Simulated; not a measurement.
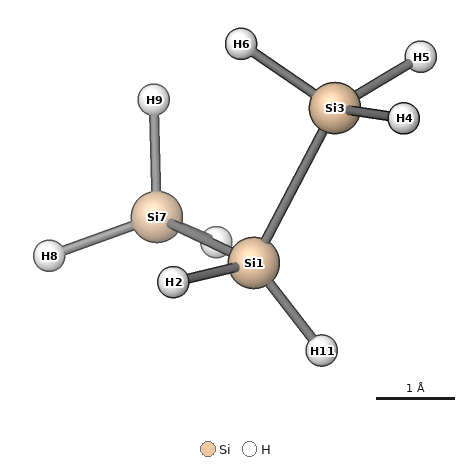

The starting structure (ball-and-stick view, seen at a tilt; atoms are numbered from 1 in the order of the input).

## Molecular dynamics of Si3H8 (part 1 of 5)

Si3H8, computed with RKS PBE/6-31G*.

It belongs to a series of runs on one base structure; here: dynamics from the last frame of an earlier run. Figures and captions count atoms from 1; the log counts them from 0 in places.

Input
```yaml
crystal:
  periodic: [false, false, false]
  atoms:
    - { symbol: Si, position_ang: [-0.122124, -0.177328, -0.247709] }
    - { symbol: H, position_ang: [-0.178428, -0.306006, 1.240183] }
    - { symbol: Si, position_ang: [2.215826, 0.058119, -0.624855] }
    - { symbol: H, position_ang: [3.105554, -1.213582, -0.37685] }
    - { symbol: H, position_ang: [2.721663, 0.298304, -2.0557] }
    - { symbol: H, position_ang: [2.485298, 1.158116, 0.313026] }
    - { symbol: Si, position_ang: [-1.080491, 1.885415, -0.65228] }
    - { symbol: H, position_ang: [-2.091558, 2.45626, 0.265347] }
    - { symbol: H, position_ang: [0.111751, 2.808188, -0.68452] }
    - { symbol: H, position_ang: [-1.692916, 1.940579, -2.065128] }
    - { symbol: H, position_ang: [-0.80812, -1.216533, -0.994826] }
basis:
  gaussian: { orbitals: "6-31G*" }
hamiltonian:
  xc: pbe
md:
  timestep: 0.5
  n_steps: 100
  ensemble: nvt_nose_hoover
  temperature: 1500.0
  initial_velocities: maxwell_boltzmann
  seed: 440118
  nose_hoover: { tau: 100.0, chain_length: 3 }
  temperature_schedule:
    - { n_steps: 25, end_temperature: 1500.0 }
    - { n_steps: 75, end_temperature: 10.0 }
```

Launch command:
```bash
dft run input.yaml --threads 1 --pin off --max-ram 2048MiB --backend cpu --events-out ev --progress --plain --runs-dir out
```

Output
```
Engine: dft, aarch64-unknown-linux-gnu
Functional definition: PBE
  parameter kappa = 0.804
  parameter beta = 0.06672455060314922
  exchange = pbe_x(kappa = kappa, mu = beta*pi^2/3)
  correlation = pbe_c(beta = beta)
978 factors; their error is unknown
mean field evaluation 1: about -23747.1572 eV, gradient 1.5e1 eV
mean field evaluation 2: about -23747.9551 eV, gradient 8.2e0 eV
mean field evaluation 4: about -23748.2402 eV, gradient 4.0e-1 eV
mean field evaluation 8: about -23748.1386 eV, gradient 1.1e-2 eV
mean field -23748.13857706 eV, -872.7279956405 hartree, gradient 1.1e-5 eV, S^2 0.000000; 0 other end points of the search recorded, 0 dependent functions left out
the calculation of the forces begins
reference -23748.13862040 eV, -872.7279972332 hartree; 25, 25 occupied and 48, 48 virtual orbitals, 978 factors
md step     0: t =     0.00 fs  T =  1500.0 K (target 1500.0 K)  F+E_penalty+E_count = -23748.13857706 eV  E_kin = 1.745010 eV  conserved = -23746.39356708 eV  (23 SCF iters)
these checks for a lower state are left out or cut short: starts, cluster_reference, orbital_swaps, neighbouring_geometries, increment
978 factors; their error is unknown
mean field evaluation 16: about -23748.1860 eV, gradient 9.6e-3 eV
mean field -23748.08420647 eV, -872.7259975582 hartree, gradient 8.9e-5 eV, S^2 0.000000; 0 other end points of the search recorded, 0 dependent functions left out
the calculation of the forces begins
reference -23748.08424982 eV, -872.7259991514 hartree; 25, 25 occupied and 48, 48 virtual orbitals, 978 factors
md step     1: t =     0.50 fs  T =  1453.1 K (target 1500.0 K)  F+E_penalty+E_count = -23748.08420647 eV  E_kin = 1.690490 eV  conserved = -23746.39371687 eV  (22 SCF iters)
[... from here on the SCF iterations and repeated set-up lines of each step are left out, up to the last step ...]
md step     2: t =     1.00 fs  T =  1332.4 K (target 1500.0 K)  F+E_penalty+E_count = -23747.94232049 eV  E_kin = 1.550019 eV  conserved = -23746.39230541 eV  (24 SCF iters)
md step     3: t =     1.50 fs  T =  1160.1 K (target 1500.0 K)  F+E_penalty+E_count = -23747.73883668 eV  E_kin = 1.349621 eV  conserved = -23746.38923013 eV  (24 SCF iters)
md step     4: t =     2.00 fs  T =   979.1 K (target 1500.0 K)  F+E_penalty+E_count = -23747.52423576 eV  E_kin = 1.139054 eV  conserved = -23746.38522020 eV  (24 SCF iters)
md step     5: t =     2.50 fs  T =   841.9 K (target 1500.0 K)  F+E_penalty+E_count = -23747.36133276 eV  E_kin = 0.979453 eV  conserved = -23746.38195672 eV  (24 SCF iters)
md step     6: t =     3.00 fs  T =   789.9 K (target 1500.0 K)  F+E_penalty+E_count = -23747.29999526 eV  E_kin = 0.918965 eV  conserved = -23746.38116194 eV  (25 SCF iters)
md step     7: t =     3.50 fs  T =   833.3 K (target 1500.0 K)  F+E_penalty+E_count = -23747.35232173 eV  E_kin = 0.969366 eV  conserved = -23746.38316447 eV  (25 SCF iters)
md step     8: t =     4.00 fs  T =   947.0 K (target 1500.0 K)  F+E_penalty+E_count = -23747.48793942 eV  E_kin = 1.101661 eV  conserved = -23746.38659417 eV  (26 SCF iters)
md step     9: t =     4.50 fs  T =  1086.8 K (target 1500.0 K)  F+E_penalty+E_count = -23747.65348917 eV  E_kin = 1.264325 eV  conserved = -23746.38962406 eV  (25 SCF iters)
md step    10: t =     5.00 fs  T =  1211.0 K (target 1500.0 K)  F+E_penalty+E_count = -23747.79943915 eV  E_kin = 1.408839 eV  conserved = -23746.39124131 eV  (25 SCF iters)
md step    11: t =     5.50 fs  T =  1294.2 K (target 1500.0 K)  F+E_penalty+E_count = -23747.89613766 eV  E_kin = 1.505540 eV  conserved = -23746.39145045 eV  (25 SCF iters)
md step    12: t =     6.00 fs  T =  1328.5 K (target 1500.0 K)  F+E_penalty+E_count = -23747.93519742 eV  E_kin = 1.545520 eV  conserved = -23746.39076308 eV  (25 SCF iters)
md step    13: t =     6.50 fs  T =  1318.9 K (target 1500.0 K)  F+E_penalty+E_count = -23747.92276825 eV  E_kin = 1.534385 eV  conserved = -23746.38971222 eV  (25 SCF iters)
md step    14: t =     7.00 fs  T =  1276.2 K (target 1500.0 K)  F+E_penalty+E_count = -23747.87174997 eV  E_kin = 1.484664 eV  conserved = -23746.38866318 eV  (24 SCF iters)
md step    15: t =     7.50 fs  T =  1212.2 K (target 1500.0 K)  F+E_penalty+E_count = -23747.79615596 eV  E_kin = 1.410184 eV  conserved = -23746.38779861 eV  (25 SCF iters)
md step    16: t =     8.00 fs  T =  1137.2 K (target 1500.0 K)  F+E_penalty+E_count = -23747.70808162 eV  E_kin = 1.322981 eV  conserved = -23746.38717591 eV  (25 SCF iters)
md step    17: t =     8.50 fs  T =  1059.1 K (target 1500.0 K)  F+E_penalty+E_count = -23747.61656912 eV  E_kin = 1.232107 eV  conserved = -23746.38678517 eV  (25 SCF iters)
md step    18: t =     9.00 fs  T =   983.0 K (target 1500.0 K)  F+E_penalty+E_count = -23747.52757322 eV  E_kin = 1.143561 eV  conserved = -23746.38658272 eV  (24 SCF iters)
md step    19: t =     9.50 fs  T =   911.9 K (target 1500.0 K)  F+E_penalty+E_count = -23747.44452396 eV  E_kin = 1.060841 eV  conserved = -23746.38650312 eV  (26 SCF iters)
md step    20: t =    10.00 fs  T =   847.4 K (target 1500.0 K)  F+E_penalty+E_count = -23747.36925792 eV  E_kin = 0.985867 eV  conserved = -23746.38646240 eV  (26 SCF iters)
md step    21: t =    10.50 fs  T =   791.0 K (target 1500.0 K)  F+E_penalty+E_count = -23747.30325509 eV  E_kin = 0.920221 eV  conserved = -23746.38636062 eV  (26 SCF iters)
md step    22: t =    11.00 fs  T =   744.9 K (target 1500.0 K)  F+E_penalty+E_count = -23747.24909659 eV  E_kin = 0.866581 eV  conserved = -23746.38610201 eV  (26 SCF iters)
md step    23: t =    11.50 fs  T =   713.5 K (target 1500.0 K)  F+E_penalty+E_count = -23747.21179267 eV  E_kin = 0.830003 eV  conserved = -23746.38564401 eV  (26 SCF iters)
md step    24: t =    12.00 fs  T =   703.4 K (target 1500.0 K)  F+E_penalty+E_count = -23747.19922530 eV  E_kin = 0.818297 eV  conserved = -23746.38506610 eV  (26 SCF iters)
md step    25: t =    12.50 fs  T =   722.6 K (target 1500.0 K)  F+E_penalty+E_count = -23747.22076219 eV  E_kin = 0.840609 eV  conserved = -23746.38459753 eV  (26 SCF iters)
md step    26: t =    13.00 fs  T =   777.0 K (target 1490.1 K)  F+E_penalty+E_count = -23747.28372101 eV  E_kin = 0.903962 eV  conserved = -23746.38454795 eV  (26 SCF iters)
md step    27: t =    13.50 fs  T =   867.2 K (target 1470.2 K)  F+E_penalty+E_count = -23747.38879790 eV  E_kin = 1.008848 eV  conserved = -23746.38514072 eV  (26 SCF iters)
md step    28: t =    14.00 fs  T =   985.2 K (target 1450.3 K)  F+E_penalty+E_count = -23747.52686310 eV  E_kin = 1.146163 eV  conserved = -23746.38636470 eV  (25 SCF iters)
md step    29: t =    14.50 fs  T =  1115.3 K (target 1430.5 K)  F+E_penalty+E_count = -23747.67921374 eV  E_kin = 1.297462 eV  conserved = -23746.38797427 eV  (26 SCF iters)
md step    30: t =    15.00 fs  T =  1236.6 K (target 1410.6 K)  F+E_penalty+E_count = -23747.82133010 eV  E_kin = 1.438567 eV  conserved = -23746.38962435 eV  (25 SCF iters)
md step    31: t =    15.50 fs  T =  1327.9 K (target 1390.7 K)  F+E_penalty+E_count = -23747.92821181 eV  E_kin = 1.544758 eV  conserved = -23746.39102175 eV  (25 SCF iters)
md step    32: t =    16.00 fs  T =  1371.4 K (target 1370.9 K)  F+E_penalty+E_count = -23747.97909582 eV  E_kin = 1.595432 eV  conserved = -23746.39197882 eV  (25 SCF iters)
md step    33: t =    16.50 fs  T =  1355.9 K (target 1351.0 K)  F+E_penalty+E_count = -23747.96068783 eV  E_kin = 1.577404 eV  conserved = -23746.39235440 eV  (25 SCF iters)
md step    34: t =    17.00 fs  T =  1278.6 K (target 1331.1 K)  F+E_penalty+E_count = -23747.86959222 eV  E_kin = 1.487419 eV  conserved = -23746.39197287 eV  (27 SCF iters)
md step    35: t =    17.50 fs  T =  1147.4 K (target 1311.3 K)  F+E_penalty+E_count = -23747.71500090 eV  E_kin = 1.334863 eV  conserved = -23746.39061290 eV  (26 SCF iters)
md step    36: t =    18.00 fs  T =   983.8 K (target 1291.4 K)  F+E_penalty+E_count = -23747.52156445 eV  E_kin = 1.144462 eV  conserved = -23746.38817900 eV  (26 SCF iters)
md step    37: t =    18.50 fs  T =   822.0 K (target 1271.5 K)  F+E_penalty+E_count = -23747.32974968 eV  E_kin = 0.956259 eV  conserved = -23746.38508842 eV  (24 SCF iters)
md step    38: t =    19.00 fs  T =   703.1 K (target 1251.7 K)  F+E_penalty+E_count = -23747.18841862 eV  E_kin = 0.817973 eV  conserved = -23746.38249955 eV  (26 SCF iters)
md step    39: t =    19.50 fs  T =   660.0 K (target 1231.8 K)  F+E_penalty+E_count = -23747.13716009 eV  E_kin = 0.767835 eV  conserved = -23746.38180426 eV  (26 SCF iters)
md step    40: t =    20.00 fs  T =   701.1 K (target 1211.9 K)  F+E_penalty+E_count = -23747.18621923 eV  E_kin = 0.815656 eV  conserved = -23746.38348614 eV  (26 SCF iters)
md step    41: t =    20.50 fs  T =   805.1 K (target 1192.1 K)  F+E_penalty+E_count = -23747.30979176 eV  E_kin = 0.936655 eV  conserved = -23746.38656881 eV  (27 SCF iters)
md step    42: t =    21.00 fs  T =   932.3 K (target 1172.2 K)  F+E_penalty+E_count = -23747.45995597 eV  E_kin = 1.084556 eV  conserved = -23746.38943589 eV  (27 SCF iters)
md step    43: t =    21.50 fs  T =  1043.5 K (target 1152.3 K)  F+E_penalty+E_count = -23747.59018238 eV  E_kin = 1.213888 eV  conserved = -23746.39102869 eV  (26 SCF iters)
md step    44: t =    22.00 fs  T =  1114.0 K (target 1132.5 K)  F+E_penalty+E_count = -23747.67170465 eV  E_kin = 1.295974 eV  conserved = -23746.39123397 eV  (27 SCF iters)
md step    45: t =    22.50 fs  T =  1136.6 K (target 1112.6 K)  F+E_penalty+E_count = -23747.69648141 eV  E_kin = 1.322279 eV  conserved = -23746.39051011 eV  (26 SCF iters)
md step    46: t =    23.00 fs  T =  1116.7 K (target 1092.7 K)  F+E_penalty+E_count = -23747.67134555 eV  E_kin = 1.299062 eV  conserved = -23746.38939510 eV  (27 SCF iters)
md step    47: t =    23.50 fs  T =  1065.8 K (target 1072.9 K)  F+E_penalty+E_count = -23747.61024252 eV  E_kin = 1.239851 eV  conserved = -23746.38828086 eV  (26 SCF iters)
md step    48: t =    24.00 fs  T =   996.7 K (target 1053.0 K)  F+E_penalty+E_count = -23747.52827048 eV  E_kin = 1.159525 eV  conserved = -23746.38737071 eV  (26 SCF iters)
md step    49: t =    24.50 fs  T =   920.6 K (target 1033.1 K)  F+E_penalty+E_count = -23747.43833762 eV  E_kin = 1.070914 eV  conserved = -23746.38673635 eV  (27 SCF iters)
md step    50: t =    25.00 fs  T =   845.3 K (target 1013.3 K)  F+E_penalty+E_count = -23747.34982124 eV  E_kin = 0.983403 eV  conserved = -23746.38637074 eV  (27 SCF iters)
md step    51: t =    25.50 fs  T =   776.0 K (target 993.4 K)  F+E_penalty+E_count = -23747.26847743 eV  E_kin = 0.902806 eV  conserved = -23746.38621893 eV  (27 SCF iters)
md step    52: t =    26.00 fs  T =   715.2 K (target 973.5 K)  F+E_penalty+E_count = -23747.19716127 eV  E_kin = 0.832078 eV  conserved = -23746.38618738 eV  (27 SCF iters)
md step    53: t =    26.50 fs  T =   664.1 K (target 953.7 K)  F+E_penalty+E_count = -23747.13715229 eV  E_kin = 0.772625 eV  conserved = -23746.38615695 eV  (27 SCF iters)
md step    54: t =    27.00 fs  T =   624.1 K (target 933.8 K)  F+E_penalty+E_count = -23747.08986677 eV  E_kin = 0.725989 eV  conserved = -23746.38601113 eV  (26 SCF iters)
md step    55: t =    27.50 fs  T =   597.8 K (target 913.9 K)  F+E_penalty+E_count = -23747.05848861 eV  E_kin = 0.695421 eV  conserved = -23746.38569007 eV  (26 SCF iters)
md step    56: t =    28.00 fs  T =   590.2 K (target 894.1 K)  F+E_penalty+E_count = -23747.04870053 eV  E_kin = 0.686557 eV  conserved = -23746.38525338 eV  (26 SCF iters)
md step    57: t =    28.50 fs  T =   607.2 K (target 874.2 K)  F+E_penalty+E_count = -23747.06764421 eV  E_kin = 0.706360 eV  conserved = -23746.38489877 eV  (27 SCF iters)
md step    58: t =    29.00 fs  T =   653.4 K (target 854.3 K)  F+E_penalty+E_count = -23747.12090987 eV  E_kin = 0.760176 eV  conserved = -23746.38488996 eV  (27 SCF iters)
md step    59: t =    29.50 fs  T =   729.0 K (target 834.5 K)  F+E_penalty+E_count = -23747.20868841 eV  E_kin = 0.848051 eV  conserved = -23746.38539866 eV  (27 SCF iters)
md step    60: t =    30.00 fs  T =   827.3 K (target 814.6 K)  F+E_penalty+E_count = -23747.32332317 eV  E_kin = 0.962389 eV  conserved = -23746.38638143 eV  (27 SCF iters)
md step    61: t =    30.50 fs  T =   935.8 K (target 794.7 K)  F+E_penalty+E_count = -23747.45004756 eV  E_kin = 1.088687 eV  conserved = -23746.38758452 eV  (27 SCF iters)
md step    62: t =    31.00 fs  T =  1039.4 K (target 774.9 K)  F+E_penalty+E_count = -23747.57079362 eV  E_kin = 1.209192 eV  conserved = -23746.38868661 eV  (27 SCF iters)
md step    63: t =    31.50 fs  T =  1124.0 K (target 755.0 K)  F+E_penalty+E_count = -23747.66903572 eV  E_kin = 1.307574 eV  conserved = -23746.38946813 eV  (26 SCF iters)
md step    64: t =    32.00 fs  T =  1179.6 K (target 735.1 K)  F+E_penalty+E_count = -23747.73324097 eV  E_kin = 1.372305 eV  conserved = -23746.38989122 eV  (25 SCF iters)
md step    65: t =    32.50 fs  T =  1201.3 K (target 715.3 K)  F+E_penalty+E_count = -23747.75765661 eV  E_kin = 1.397471 eV  conserved = -23746.39007991 eV  (26 SCF iters)
md step    66: t =    33.00 fs  T =  1187.4 K (target 695.4 K)  F+E_penalty+E_count = -23747.74075923 eV  E_kin = 1.381358 eV  conserved = -23746.39019169 eV  (26 SCF iters)
md step    67: t =    33.50 fs  T =  1138.6 K (target 675.5 K)  F+E_penalty+E_count = -23747.68319670 eV  E_kin = 1.324571 eV  conserved = -23746.39024010 eV  (26 SCF iters)
md step    68: t =    34.00 fs  T =  1057.4 K (target 655.7 K)  F+E_penalty+E_count = -23747.58777788 eV  E_kin = 1.230165 eV  conserved = -23746.38996282 eV  (26 SCF iters)
md step    69: t =    34.50 fs  T =   951.9 K (target 635.8 K)  F+E_penalty+E_count = -23747.46324557 eV  E_kin = 1.107332 eV  conserved = -23746.38890015 eV  (26 SCF iters)
md step    70: t =    35.00 fs  T =   839.8 K (target 615.9 K)  F+E_penalty+E_count = -23747.33026702 eV  E_kin = 0.976943 eV  conserved = -23746.38685168 eV  (26 SCF iters)
md step    71: t =    35.50 fs  T =   750.1 K (target 596.1 K)  F+E_penalty+E_count = -23747.22302646 eV  E_kin = 0.872572 eV  conserved = -23746.38444538 eV  (26 SCF iters)
md step    72: t =    36.00 fs  T =   713.7 K (target 576.2 K)  F+E_penalty+E_count = -23747.17896404 eV  E_kin = 0.830301 eV  conserved = -23746.38306819 eV  (26 SCF iters)
md step    73: t =    36.50 fs  T =   747.5 K (target 556.3 K)  F+E_penalty+E_count = -23747.21851488 eV  E_kin = 0.869540 eV  conserved = -23746.38378273 eV  (26 SCF iters)
md step    74: t =    37.00 fs  T =   841.7 K (target 536.5 K)  F+E_penalty+E_count = -23747.33017153 eV  E_kin = 0.979158 eV  conserved = -23746.38624198 eV  (26 SCF iters)
md step    75: t =    37.50 fs  T =   964.6 K (target 516.6 K)  F+E_penalty+E_count = -23747.47552140 eV  E_kin = 1.122211 eV  conserved = -23746.38898667 eV  (25 SCF iters)
md step    76: t =    38.00 fs  T =  1079.3 K (target 496.7 K)  F+E_penalty+E_count = -23747.61024829 eV  E_kin = 1.255650 eV  conserved = -23746.39072692 eV  (24 SCF iters)
md step    77: t =    38.50 fs  T =  1159.6 K (target 476.9 K)  F+E_penalty+E_count = -23747.70355834 eV  E_kin = 1.349008 eV  conserved = -23746.39109735 eV  (25 SCF iters)
md step    78: t =    39.00 fs  T =  1195.9 K (target 457.0 K)  F+E_penalty+E_count = -23747.74479816 eV  E_kin = 1.391219 eV  conserved = -23746.39046678 eV  (25 SCF iters)
md step    79: t =    39.50 fs  T =  1192.1 K (target 437.1 K)  F+E_penalty+E_count = -23747.73910367 eV  E_kin = 1.386818 eV  conserved = -23746.38940357 eV  (24 SCF iters)
md step    80: t =    40.00 fs  T =  1158.9 K (target 417.3 K)  F+E_penalty+E_count = -23747.69937423 eV  E_kin = 1.348251 eV  conserved = -23746.38834653 eV  (26 SCF iters)
md step    81: t =    40.50 fs  T =  1108.3 K (target 397.4 K)  F+E_penalty+E_count = -23747.63961338 eV  E_kin = 1.289285 eV  conserved = -23746.38753228 eV  (26 SCF iters)
md step    82: t =    41.00 fs  T =  1049.7 K (target 377.5 K)  F+E_penalty+E_count = -23747.57112765 eV  E_kin = 1.221170 eV  conserved = -23746.38702581 eV  (26 SCF iters)
md step    83: t =    41.50 fs  T =   989.7 K (target 357.7 K)  F+E_penalty+E_count = -23747.50128219 eV  E_kin = 1.151333 eV  conserved = -23746.38677985 eV  (26 SCF iters)
md step    84: t =    42.00 fs  T =   931.7 K (target 337.8 K)  F+E_penalty+E_count = -23747.43400909 eV  E_kin = 1.083833 eV  conserved = -23746.38667899 eV  (26 SCF iters)
md step    85: t =    42.50 fs  T =   877.6 K (target 317.9 K)  F+E_penalty+E_count = -23747.37140565 eV  E_kin = 1.020925 eV  conserved = -23746.38657675 eV  (26 SCF iters)
md step    86: t =    43.00 fs  T =   829.6 K (target 298.1 K)  F+E_penalty+E_count = -23747.31579500 eV  E_kin = 0.965065 eV  conserved = -23746.38634934 eV  (26 SCF iters)
md step    87: t =    43.50 fs  T =   791.3 K (target 278.2 K)  F+E_penalty+E_count = -23747.27144605 eV  E_kin = 0.920569 eV  conserved = -23746.38595329 eV  (26 SCF iters)
md step    88: t =    44.00 fs  T =   768.5 K (target 258.3 K)  F+E_penalty+E_count = -23747.24504453 eV  E_kin = 0.894029 eV  conserved = -23746.38547892 eV  (25 SCF iters)
md step    89: t =    44.50 fs  T =   767.5 K (target 238.5 K)  F+E_penalty+E_count = -23747.24421363 eV  E_kin = 0.892840 eV  conserved = -23746.38513806 eV  (26 SCF iters)
md step    90: t =    45.00 fs  T =   792.7 K (target 218.6 K)  F+E_penalty+E_count = -23747.27433712 eV  E_kin = 0.922125 eV  conserved = -23746.38515677 eV  (26 SCF iters)
md step    91: t =    45.50 fs  T =   843.8 K (target 198.7 K)  F+E_penalty+E_count = -23747.33526714 eV  E_kin = 0.981591 eV  conserved = -23746.38562319 eV  (26 SCF iters)
md step    92: t =    46.00 fs  T =   914.9 K (target 178.9 K)  F+E_penalty+E_count = -23747.42010358 eV  E_kin = 1.064392 eV  conserved = -23746.38640330 eV  (26 SCF iters)
md step    93: t =    46.50 fs  T =   996.3 K (target 159.0 K)  F+E_penalty+E_count = -23747.51721406 eV  E_kin = 1.159086 eV  conserved = -23746.38720526 eV  (26 SCF iters)
md step    94: t =    47.00 fs  T =  1077.7 K (target 139.1 K)  F+E_penalty+E_count = -23747.61454381 eV  E_kin = 1.253764 eV  conserved = -23746.38775428 eV  (25 SCF iters)
md step    95: t =    47.50 fs  T =  1151.9 K (target 119.3 K)  F+E_penalty+E_count = -23747.70371856 eV  E_kin = 1.340000 eV  conserved = -23746.38794657 eV  (24 SCF iters)
md step    96: t =    48.00 fs  T =  1215.8 K (target 99.4 K)  F+E_penalty+E_count = -23747.78163834 eV  E_kin = 1.414371 eV  conserved = -23746.38790848 eV  (24 SCF iters)
md step    97: t =    48.50 fs  T =  1269.4 K (target 79.5 K)  F+E_penalty+E_count = -23747.84873376 eV  E_kin = 1.476749 eV  conserved = -23746.38792745 eV  (24 SCF iters)
md step    98: t =    49.00 fs  T =  1312.0 K (target 59.7 K)  F+E_penalty+E_count = -23747.90489946 eV  E_kin = 1.526335 eV  conserved = -23746.38829105 eV  (23 SCF iters)
md step    99: t =    49.50 fs  T =  1338.9 K (target 39.8 K)  F+E_penalty+E_count = -23747.94545582 eV  E_kin = 1.557636 eV  conserved = -23746.38910537 eV  (23 SCF iters)
these checks for a lower state are left out or cut short: starts, cluster_reference, orbital_swaps, neighbouring_geometries, increment
978 factors; their error is unknown
mean field -23747.95990034 eV, -872.7214293921 hartree, gradient 1.8e-5 eV, S^2 0.000000; 0 other end points of the search recorded, 0 dependent functions left out
the calculation of the forces begins
reference -23747.95994378 eV, -872.7214309884 hartree; 25, 25 occupied and 48, 48 virtual orbitals, 978 factors
978 factors; their error is unknown
mean field evaluation 800: about -23747.9599 eV, gradient 1.1e-1 eV
mean field -23747.95990034 eV, -872.7214293921 hartree, gradient 1.8e-5 eV, S^2 0.000000; 1 other end points of the search recorded, 0 dependent functions left out
the calculation of the forces begins
reference -23747.95994378 eV, -872.7214309884 hartree; 25, 25 occupied and 48, 48 virtual orbitals, 978 factors
md step   100: t =    50.00 fs  T =  1339.8 K (target 19.9 K)  F+E_penalty+E_count = -23747.95990034 eV  E_kin = 1.558653 eV  conserved = -23746.39014353 eV  (23 SCF iters)
```

The PBE/6-31G* dynamics run behind this (11 atoms in its input) took 4.6 min of wall time on one thread of Arm Neoverse V1, with a peak memory of 0.11 GiB. The host was shared with other jobs. The program was a development build.
